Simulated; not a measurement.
# Molecular dynamics, with input and output: AlN₃H₆ (part 1 of 5)

System: AlN₃H₆.
Method: RHF/def2-mTZVP.

It belongs to a series of runs on one base structure; here: dynamics from the highest image of the converged band. Figures and captions count atoms from 1; the log counts them from 0 in places.

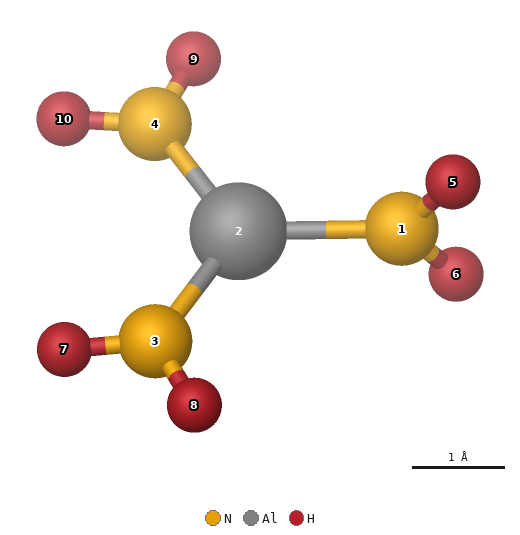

*The input geometry (ball-and-stick view, seen at a tilt; atoms are numbered from 1 in the order of the input). Sticks mark near contacts.*

### Input
```yaml
crystal:
  periodic: [false, false, false]
  atoms:
    - { symbol: "N", position_ang: [-1.511813, 0.330235, -0.889817] }
    - { symbol: Al, position_ang: [-0.000104, -0.002946, -0.005443] }
    - { symbol: "N", position_ang: [0.617449, -1.652629, 0.157627] }
    - { symbol: "N", position_ang: [0.928779, 1.306065, 0.738179] }
    - { symbol: H, position_ang: [-1.580978, 0.526255, -1.865097] }
    - { symbol: H, position_ang: [-2.424169, 0.346797, -0.487413] }
    - { symbol: H, position_ang: [1.448936, -1.929306, 0.633491] }
    - { symbol: H, position_ang: [0.164066, -2.453229, -0.226934] }
    - { symbol: H, position_ang: [0.660617, 2.265757, 0.69981] }
    - { symbol: H, position_ang: [1.780218, 1.211599, 1.248497] }
basis:
  gaussian: { orbitals: def2-mTZVP }
hamiltonian:
  xc: hf
md:
  timestep: 0.5
  n_steps: 200
  ensemble: nve
  temperature: 100.0
  initial_velocities: maxwell_boltzmann
  seed: 3414
```

Hardware: 2 threads of AMD EPYC (Zen 5), 16 GiB of memory available, shared host.

Launch command:
```bash
dft run input.yaml --threads 2 --pin off --max-ram 3072MiB --backend cpu --events-out ev --progress --plain --runs-dir out
```

### Output
```
Engine: dft, x86_64-unknown-linux-gnu
Functional definition: HF
  exchange = exact_x
  correlation = 0
926 factors; integrals over basis functions are off by at most 5.7e-4 eV
mean field evaluation 1: about -11120.6702 eV, gradient 5.8e1 eV
mean field evaluation 2: about -11120.7724 eV, gradient 5.9e1 eV
mean field evaluation 4: about -11127.2764 eV, gradient 2.9e0 eV
mean field evaluation 8: about -11127.3359 eV, gradient 1.6e-1 eV
mean field -11127.33610691 eV, -408.9220595497 hartree, gradient 4.6e-5 eV, S^2 0.000000; 0 other end points of the search recorded, 0 dependent functions left out
the calculation of the forces begins
reference -11127.33610691 eV, -408.9220595497 hartree; 20, 20 occupied and 77, 77 virtual orbitals, 926 factors
md step     0: t =     0.00 fs  T =   100.0 K  F+E_penalty+E_count = -11127.33610691 eV  E_kin = 0.103408 eV  conserved = -11127.23269891 eV  (34 SCF iters)
these checks for a lower state are left out or cut short: starts, cluster_reference, orbital_swaps, neighbouring_geometries, increment
926 factors; integrals over basis functions are off by at most 5.7e-4 eV
mean field evaluation 16: about -11127.3318 eV, gradient 2.6e-3 eV
mean field -11127.33185552 eV, -408.9219033140 hartree, gradient 1.0e-5 eV, S^2 0.000000; 0 other end points of the search recorded, 0 dependent functions left out
the calculation of the forces begins
reference -11127.33185552 eV, -408.9219033140 hartree; 20, 20 occupied and 77, 77 virtual orbitals, 926 factors
md step     1: t =     0.50 fs  T =    96.0 K  F+E_penalty+E_count = -11127.33185552 eV  E_kin = 0.099276 eV  conserved = -11127.23257916 eV  (37 SCF iters)
[... from here on the SCF iterations and repeated set-up lines of each step are left out, up to the last step ...]
md step     2: t =     1.00 fs  T =    86.0 K  F+E_penalty+E_count = -11127.32119025 eV  E_kin = 0.088952 eV  conserved = -11127.23223793 eV  (37 SCF iters)
md step     3: t =     1.50 fs  T =    75.0 K  F+E_penalty+E_count = -11127.30941078 eV  E_kin = 0.077562 eV  conserved = -11127.23184838 eV  (37 SCF iters)
md step     4: t =     2.00 fs  T =    68.5 K  F+E_penalty+E_count = -11127.30249348 eV  E_kin = 0.070857 eV  conserved = -11127.23163698 eV  (37 SCF iters)
md step     5: t =     2.50 fs  T =    69.6 K  F+E_penalty+E_count = -11127.30366548 eV  E_kin = 0.071933 eV  conserved = -11127.23173296 eV  (37 SCF iters)
md step     6: t =     3.00 fs  T =    76.8 K  F+E_penalty+E_count = -11127.31147009 eV  E_kin = 0.079397 eV  conserved = -11127.23207268 eV  (37 SCF iters)
md step     7: t =     3.50 fs  T =    85.4 K  F+E_penalty+E_count = -11127.32071473 eV  E_kin = 0.088266 eV  conserved = -11127.23244872 eV  (37 SCF iters)
md step     8: t =     4.00 fs  T =    89.9 K  F+E_penalty+E_count = -11127.32559105 eV  E_kin = 0.092935 eV  conserved = -11127.23265574 eV  (37 SCF iters)
md step     9: t =     4.50 fs  T =    87.2 K  F+E_penalty+E_count = -11127.32282456 eV  E_kin = 0.090218 eV  conserved = -11127.23260679 eV  (37 SCF iters)
md step    10: t =     5.00 fs  T =    78.1 K  F+E_penalty+E_count = -11127.31307946 eV  E_kin = 0.080728 eV  conserved = -11127.23235140 eV  (37 SCF iters)
md step    11: t =     5.50 fs  T =    66.0 K  F+E_penalty+E_count = -11127.30026290 eV  E_kin = 0.068241 eV  conserved = -11127.23202156 eV  (37 SCF iters)
md step    12: t =     6.00 fs  T =    55.8 K  F+E_penalty+E_count = -11127.28949831 eV  E_kin = 0.057737 eV  conserved = -11127.23176150 eV  (37 SCF iters)
md step    13: t =     6.50 fs  T =    51.4 K  F+E_penalty+E_count = -11127.28485331 eV  E_kin = 0.053178 eV  conserved = -11127.23167500 eV  (37 SCF iters)
md step    14: t =     7.00 fs  T =    54.0 K  F+E_penalty+E_count = -11127.28768283 eV  E_kin = 0.055886 eV  conserved = -11127.23179634 eV  (37 SCF iters)
md step    15: t =     7.50 fs  T =    61.9 K  F+E_penalty+E_count = -11127.29608069 eV  E_kin = 0.063999 eV  conserved = -11127.23208121 eV  (37 SCF iters)
md step    16: t =     8.00 fs  T =    70.8 K  F+E_penalty+E_count = -11127.30559628 eV  E_kin = 0.073180 eV  conserved = -11127.23241607 eV  (38 SCF iters)
md step    17: t =     8.50 fs  T =    75.8 K  F+E_penalty+E_count = -11127.31104741 eV  E_kin = 0.078397 eV  conserved = -11127.23265052 eV  (37 SCF iters)
md step    18: t =     9.00 fs  T =    73.7 K  F+E_penalty+E_count = -11127.30887949 eV  E_kin = 0.076223 eV  conserved = -11127.23265666 eV  (58 SCF iters)
md step    19: t =     9.50 fs  T =    64.5 K  F+E_penalty+E_count = -11127.29911232 eV  E_kin = 0.066708 eV  conserved = -11127.23240419 eV  (38 SCF iters)
md step    20: t =    10.00 fs  T =    52.0 K  F+E_penalty+E_count = -11127.28573034 eV  E_kin = 0.053723 eV  conserved = -11127.23200773 eV  (37 SCF iters)
md step    21: t =    10.50 fs  T =    41.7 K  F+E_penalty+E_count = -11127.27486064 eV  E_kin = 0.043172 eV  conserved = -11127.23168821 eV  (38 SCF iters)
md step    22: t =    11.00 fs  T =    38.5 K  F+E_penalty+E_count = -11127.27139978 eV  E_kin = 0.039761 eV  conserved = -11127.23163831 eV  (37 SCF iters)
md step    23: t =    11.50 fs  T =    42.8 K  F+E_penalty+E_count = -11127.27611567 eV  E_kin = 0.044231 eV  conserved = -11127.23188483 eV  (37 SCF iters)
md step    24: t =    12.00 fs  T =    51.2 K  F+E_penalty+E_count = -11127.28524167 eV  E_kin = 0.052971 eV  conserved = -11127.23227087 eV  (37 SCF iters)
md step    25: t =    12.50 fs  T =    58.3 K  F+E_penalty+E_count = -11127.29282459 eV  E_kin = 0.060252 eV  conserved = -11127.23257305 eV  (37 SCF iters)
md step    26: t =    13.00 fs  T =    59.5 K  F+E_penalty+E_count = -11127.29412096 eV  E_kin = 0.061477 eV  conserved = -11127.23264392 eV  (37 SCF iters)
md step    27: t =    13.50 fs  T =    53.6 K  F+E_penalty+E_count = -11127.28791175 eV  E_kin = 0.055438 eV  conserved = -11127.23247403 eV  (37 SCF iters)
md step    28: t =    14.00 fs  T =    43.1 K  F+E_penalty+E_count = -11127.27672798 eV  E_kin = 0.044564 eV  conserved = -11127.23216437 eV  (37 SCF iters)
md step    29: t =    14.50 fs  T =    32.4 K  F+E_penalty+E_count = -11127.26533434 eV  E_kin = 0.033475 eV  conserved = -11127.23185913 eV  (37 SCF iters)
md step    30: t =    15.00 fs  T =    25.9 K  F+E_penalty+E_count = -11127.25848071 eV  E_kin = 0.026797 eV  conserved = -11127.23168420 eV  (37 SCF iters)
md step    31: t =    15.50 fs  T =    26.3 K  F+E_penalty+E_count = -11127.25890210 eV  E_kin = 0.027194 eV  conserved = -11127.23170794 eV  (37 SCF iters)
md step    32: t =    16.00 fs  T =    33.2 K  F+E_penalty+E_count = -11127.26622430 eV  E_kin = 0.034301 eV  conserved = -11127.23192298 eV  (37 SCF iters)
md step    33: t =    16.50 fs  T =    43.4 K  F+E_penalty+E_count = -11127.27708525 eV  E_kin = 0.044839 eV  conserved = -11127.23224673 eV  (37 SCF iters)
md step    34: t =    17.00 fs  T =    52.1 K  F+E_penalty+E_count = -11127.28645986 eV  E_kin = 0.053918 eV  conserved = -11127.23254219 eV  (37 SCF iters)
md step    35: t =    17.50 fs  T =    55.3 K  F+E_penalty+E_count = -11127.28982525 eV  E_kin = 0.057160 eV  conserved = -11127.23266481 eV  (37 SCF iters)
md step    36: t =    18.00 fs  T =    51.1 K  F+E_penalty+E_count = -11127.28539453 eV  E_kin = 0.052862 eV  conserved = -11127.23253265 eV  (37 SCF iters)
md step    37: t =    18.50 fs  T =    41.7 K  F+E_penalty+E_count = -11127.27532059 eV  E_kin = 0.043129 eV  conserved = -11127.23219203 eV  (37 SCF iters)
md step    38: t =    19.00 fs  T =    32.0 K  F+E_penalty+E_count = -11127.26490893 eV  E_kin = 0.033086 eV  conserved = -11127.23182247 eV  (37 SCF iters)
md step    39: t =    19.50 fs  T =    27.3 K  F+E_penalty+E_count = -11127.25984301 eV  E_kin = 0.028201 eV  conserved = -11127.23164194 eV  (37 SCF iters)
md step    40: t =    20.00 fs  T =    30.1 K  F+E_penalty+E_count = -11127.26288881 eV  E_kin = 0.031129 eV  conserved = -11127.23175941 eV  (37 SCF iters)
md step    41: t =    20.50 fs  T =    38.8 K  F+E_penalty+E_count = -11127.27225715 eV  E_kin = 0.040160 eV  conserved = -11127.23209681 eV  (37 SCF iters)
md step    42: t =    21.00 fs  T =    48.7 K  F+E_penalty+E_count = -11127.28276545 eV  E_kin = 0.050314 eV  conserved = -11127.23245117 eV  (37 SCF iters)
md step    43: t =    21.50 fs  T =    54.4 K  F+E_penalty+E_count = -11127.28890083 eV  E_kin = 0.056266 eV  conserved = -11127.23263468 eV  (37 SCF iters)
md step    44: t =    22.00 fs  T =    53.3 K  F+E_penalty+E_count = -11127.28771853 eV  E_kin = 0.055143 eV  conserved = -11127.23257513 eV  (37 SCF iters)
md step    45: t =    22.50 fs  T =    46.1 K  F+E_penalty+E_count = -11127.28002710 eV  E_kin = 0.047702 eV  conserved = -11127.23232498 eV  (37 SCF iters)
md step    46: t =    23.00 fs  T =    36.4 K  F+E_penalty+E_count = -11127.26964169 eV  E_kin = 0.037632 eV  conserved = -11127.23200978 eV  (37 SCF iters)
md step    47: t =    23.50 fs  T =    28.7 K  F+E_penalty+E_count = -11127.26145050 eV  E_kin = 0.029686 eV  conserved = -11127.23176459 eV  (37 SCF iters)
md step    48: t =    24.00 fs  T =    26.7 K  F+E_penalty+E_count = -11127.25928477 eV  E_kin = 0.027599 eV  conserved = -11127.23168588 eV  (37 SCF iters)
md step    49: t =    24.50 fs  T =    31.5 K  F+E_penalty+E_count = -11127.26437754 eV  E_kin = 0.032573 eV  conserved = -11127.23180438 eV  (37 SCF iters)
md step    50: t =    25.00 fs  T =    41.4 K  F+E_penalty+E_count = -11127.27487305 eV  E_kin = 0.042797 eV  conserved = -11127.23207612 eV  (60 SCF iters)
md step    51: t =    25.50 fs  T =    52.4 K  F+E_penalty+E_count = -11127.28653568 eV  E_kin = 0.054144 eV  conserved = -11127.23239179 eV  (37 SCF iters)
md step    52: t =    26.00 fs  T =    59.8 K  F+E_penalty+E_count = -11127.29449103 eV  E_kin = 0.061882 eV  conserved = -11127.23260870 eV  (37 SCF iters)
md step    53: t =    26.50 fs  T =    60.8 K  F+E_penalty+E_count = -11127.29545788 eV  E_kin = 0.062849 eV  conserved = -11127.23260869 eV  (37 SCF iters)
md step    54: t =    27.00 fs  T =    55.3 K  F+E_penalty+E_count = -11127.28954174 eV  E_kin = 0.057173 eV  conserved = -11127.23236892 eV  (37 SCF iters)
md step    55: t =    27.50 fs  T =    46.9 K  F+E_penalty+E_count = -11127.28051662 eV  E_kin = 0.048514 eV  conserved = -11127.23200217 eV  (37 SCF iters)
md step    56: t =    28.00 fs  T =    40.9 K  F+E_penalty+E_count = -11127.27404231 eV  E_kin = 0.042328 eV  conserved = -11127.23171452 eV  (37 SCF iters)
md step    57: t =    28.50 fs  T =    41.4 K  F+E_penalty+E_count = -11127.27452334 eV  E_kin = 0.042845 eV  conserved = -11127.23167844 eV  (37 SCF iters)
md step    58: t =    29.00 fs  T =    48.9 K  F+E_penalty+E_count = -11127.28251342 eV  E_kin = 0.050602 eV  conserved = -11127.23191185 eV  (37 SCF iters)
md step    59: t =    29.50 fs  T =    60.1 K  F+E_penalty+E_count = -11127.29443954 eV  E_kin = 0.062170 eV  conserved = -11127.23226934 eV  (37 SCF iters)
md step    60: t =    30.00 fs  T =    69.9 K  F+E_penalty+E_count = -11127.30478293 eV  E_kin = 0.072234 eV  conserved = -11127.23254924 eV  (37 SCF iters)
md step    61: t =    30.50 fs  T =    74.0 K  F+E_penalty+E_count = -11127.30915332 eV  E_kin = 0.076535 eV  conserved = -11127.23261827 eV  (37 SCF iters)
md step    62: t =    31.00 fs  T =    71.5 K  F+E_penalty+E_count = -11127.30638575 eV  E_kin = 0.073920 eV  conserved = -11127.23246533 eV  (37 SCF iters)
md step    63: t =    31.50 fs  T =    64.4 K  F+E_penalty+E_count = -11127.29877974 eV  E_kin = 0.066601 eV  conserved = -11127.23217913 eV  (37 SCF iters)
md step    64: t =    32.00 fs  T =    56.9 K  F+E_penalty+E_count = -11127.29076276 eV  E_kin = 0.058872 eV  conserved = -11127.23189043 eV  (37 SCF iters)
md step    65: t =    32.50 fs  T =    53.3 K  F+E_penalty+E_count = -11127.28684743 eV  E_kin = 0.055131 eV  conserved = -11127.23171689 eV  (37 SCF iters)
md step    66: t =    33.00 fs  T =    56.1 K  F+E_penalty+E_count = -11127.28976203 eV  E_kin = 0.058037 eV  conserved = -11127.23172551 eV  (37 SCF iters)
md step    67: t =    33.50 fs  T =    65.2 K  F+E_penalty+E_count = -11127.29937830 eV  E_kin = 0.067464 eV  conserved = -11127.23191384 eV  (37 SCF iters)
md step    68: t =    34.00 fs  T =    77.9 K  F+E_penalty+E_count = -11127.31275325 eV  E_kin = 0.080544 eV  conserved = -11127.23220894 eV  (37 SCF iters)
md step    69: t =    34.50 fs  T =    89.8 K  F+E_penalty+E_count = -11127.32529761 eV  E_kin = 0.092812 eV  conserved = -11127.23248584 eV  (37 SCF iters)
md step    70: t =    35.00 fs  T =    96.8 K  F+E_penalty+E_count = -11127.33275082 eV  E_kin = 0.100141 eV  conserved = -11127.23261004 eV  (37 SCF iters)
md step    71: t =    35.50 fs  T =    97.4 K  F+E_penalty+E_count = -11127.33326135 eV  E_kin = 0.100759 eV  conserved = -11127.23250192 eV  (37 SCF iters)
md step    72: t =    36.00 fs  T =    93.2 K  F+E_penalty+E_count = -11127.32856459 eV  E_kin = 0.096367 eV  conserved = -11127.23219770 eV  (37 SCF iters)
md step    73: t =    36.50 fs  T =    88.5 K  F+E_penalty+E_count = -11127.32336274 eV  E_kin = 0.091506 eV  conserved = -11127.23185665 eV  (37 SCF iters)
md step    74: t =    37.00 fs  T =    88.2 K  F+E_penalty+E_count = -11127.32286603 eV  E_kin = 0.091187 eV  conserved = -11127.23167876 eV  (37 SCF iters)
md step    75: t =    37.50 fs  T =    94.8 K  F+E_penalty+E_count = -11127.32977187 eV  E_kin = 0.098000 eV  conserved = -11127.23177220 eV  (37 SCF iters)
md step    76: t =    38.00 fs  T =   106.9 K  F+E_penalty+E_count = -11127.34264418 eV  E_kin = 0.110567 eV  conserved = -11127.23207739 eV  (37 SCF iters)
md step    77: t =    38.50 fs  T =   120.3 K  F+E_penalty+E_count = -11127.35680327 eV  E_kin = 0.124388 eV  conserved = -11127.23241486 eV  (37 SCF iters)
md step    78: t =    39.00 fs  T =   130.0 K  F+E_penalty+E_count = -11127.36703653 eV  E_kin = 0.134429 eV  conserved = -11127.23260786 eV  (37 SCF iters)
md step    79: t =    39.50 fs  T =   133.2 K  F+E_penalty+E_count = -11127.37031894 eV  E_kin = 0.137741 eV  conserved = -11127.23257786 eV  (37 SCF iters)
md step    80: t =    40.00 fs  T =   130.3 K  F+E_penalty+E_count = -11127.36707769 eV  E_kin = 0.134716 eV  conserved = -11127.23236122 eV  (37 SCF iters)
md step    81: t =    40.50 fs  T =   124.4 K  F+E_penalty+E_count = -11127.36067935 eV  E_kin = 0.128611 eV  conserved = -11127.23206823 eV  (38 SCF iters)
md step    82: t =    41.00 fs  T =   119.8 K  F+E_penalty+E_count = -11127.35572784 eV  E_kin = 0.123902 eV  conserved = -11127.23182555 eV  (37 SCF iters)
md step    83: t =    41.50 fs  T =   120.2 K  F+E_penalty+E_count = -11127.35606425 eV  E_kin = 0.124335 eV  conserved = -11127.23172930 eV  (58 SCF iters)
md step    84: t =    42.00 fs  T =   127.1 K  F+E_penalty+E_count = -11127.36323068 eV  E_kin = 0.131414 eV  conserved = -11127.23181639 eV  (37 SCF iters)
md step    85: t =    42.50 fs  T =   139.1 K  F+E_penalty+E_count = -11127.37587758 eV  E_kin = 0.143824 eV  conserved = -11127.23205374 eV  (37 SCF iters)
md step    86: t =    43.00 fs  T =   152.7 K  F+E_penalty+E_count = -11127.39029534 eV  E_kin = 0.157950 eV  conserved = -11127.23234505 eV  (37 SCF iters)
md step    87: t =    43.50 fs  T =   163.8 K  F+E_penalty+E_count = -11127.40194655 eV  E_kin = 0.169388 eV  conserved = -11127.23255890 eV  (37 SCF iters)
md step    88: t =    44.00 fs  T =   169.2 K  F+E_penalty+E_count = -11127.40752482 eV  E_kin = 0.174944 eV  conserved = -11127.23258110 eV  (37 SCF iters)
md step    89: t =    44.50 fs  T =   168.6 K  F+E_penalty+E_count = -11127.40669757 eV  E_kin = 0.174317 eV  conserved = -11127.23238079 eV  (37 SCF iters)
md step    90: t =    45.00 fs  T =   164.9 K  F+E_penalty+E_count = -11127.40252849 eV  E_kin = 0.170477 eV  conserved = -11127.23205147 eV  (37 SCF iters)
md step    91: t =    45.50 fs  T =   162.7 K  F+E_penalty+E_count = -11127.40000763 eV  E_kin = 0.168229 eV  conserved = -11127.23177833 eV  (37 SCF iters)
md step    92: t =    46.00 fs  T =   165.9 K  F+E_penalty+E_count = -11127.40324218 eV  E_kin = 0.171516 eV  conserved = -11127.23172605 eV  (36 SCF iters)
md step    93: t =    46.50 fs  T =   175.1 K  F+E_penalty+E_count = -11127.41299227 eV  E_kin = 0.181067 eV  conserved = -11127.23192484 eV  (37 SCF iters)
md step    94: t =    47.00 fs  T =   187.6 K  F+E_penalty+E_count = -11127.42622231 eV  E_kin = 0.193969 eV  conserved = -11127.23225289 eV  (37 SCF iters)
md step    95: t =    47.50 fs  T =   198.6 K  F+E_penalty+E_count = -11127.43792771 eV  E_kin = 0.205401 eV  conserved = -11127.23252681 eV  (37 SCF iters)
md step    96: t =    48.00 fs  T =   204.3 K  F+E_penalty+E_count = -11127.44391961 eV  E_kin = 0.211304 eV  conserved = -11127.23261588 eV  (37 SCF iters)
md step    97: t =    48.50 fs  T =   203.4 K  F+E_penalty+E_count = -11127.44285856 eV  E_kin = 0.210361 eV  conserved = -11127.23249773 eV  (36 SCF iters)
md step    98: t =    49.00 fs  T =   197.7 K  F+E_penalty+E_count = -11127.43664235 eV  E_kin = 0.204397 eV  conserved = -11127.23224486 eV  (37 SCF iters)
md step    99: t =    49.50 fs  T =   190.8 K  F+E_penalty+E_count = -11127.42930345 eV  E_kin = 0.197328 eV  conserved = -11127.23197497 eV  (37 SCF iters)
md step   100: t =    50.00 fs  T =   187.0 K  F+E_penalty+E_count = -11127.42516160 eV  E_kin = 0.193362 eV  conserved = -11127.23179957 eV  (37 SCF iters)
md step   101: t =    50.50 fs  T =   188.8 K  F+E_penalty+E_count = -11127.42704702 eV  E_kin = 0.195260 eV  conserved = -11127.23178678 eV  (36 SCF iters)
md step   102: t =    51.00 fs  T =   196.6 K  F+E_penalty+E_count = -11127.43520702 eV  E_kin = 0.203266 eV  conserved = -11127.23194131 eV  (37 SCF iters)
md step   103: t =    51.50 fs  T =   207.9 K  F+E_penalty+E_count = -11127.44722913 eV  E_kin = 0.215027 eV  conserved = -11127.23220168 eV  (37 SCF iters)
md step   104: t =    52.00 fs  T =   219.1 K  F+E_penalty+E_count = -11127.45902391 eV  E_kin = 0.226568 eV  conserved = -11127.23245594 eV  (37 SCF iters)
md step   105: t =    52.50 fs  T =   226.3 K  F+E_penalty+E_count = -11127.46659358 eV  E_kin = 0.234013 eV  conserved = -11127.23258039 eV  (37 SCF iters)
md step   106: t =    53.00 fs  T =   227.7 K  F+E_penalty+E_count = -11127.46795188 eV  E_kin = 0.235453 eV  conserved = -11127.23249870 eV  (37 SCF iters)
md step   107: t =    53.50 fs  T =   224.4 K  F+E_penalty+E_count = -11127.46427063 eV  E_kin = 0.232032 eV  conserved = -11127.23223821 eV  (37 SCF iters)
md step   108: t =    54.00 fs  T =   220.0 K  F+E_penalty+E_count = -11127.45942616 eV  E_kin = 0.227489 eV  conserved = -11127.23193716 eV  (37 SCF iters)
md step   109: t =    54.50 fs  T =   218.7 K  F+E_penalty+E_count = -11127.45789104 eV  E_kin = 0.226119 eV  conserved = -11127.23177189 eV  (36 SCF iters)
md step   110: t =    55.00 fs  T =   222.7 K  F+E_penalty+E_count = -11127.46209174 eV  E_kin = 0.230251 eV  conserved = -11127.23184056 eV  (36 SCF iters)
md step   111: t =    55.50 fs  T =   231.0 K  F+E_penalty+E_count = -11127.47094781 eV  E_kin = 0.238851 eV  conserved = -11127.23209715 eV  (36 SCF iters)
```

Timing: the run behind this (10 atoms in its input) needed 76 s on 2 threads of AMD EPYC 9R45 (Zen 5). The machine was shared, and the program was a development build.
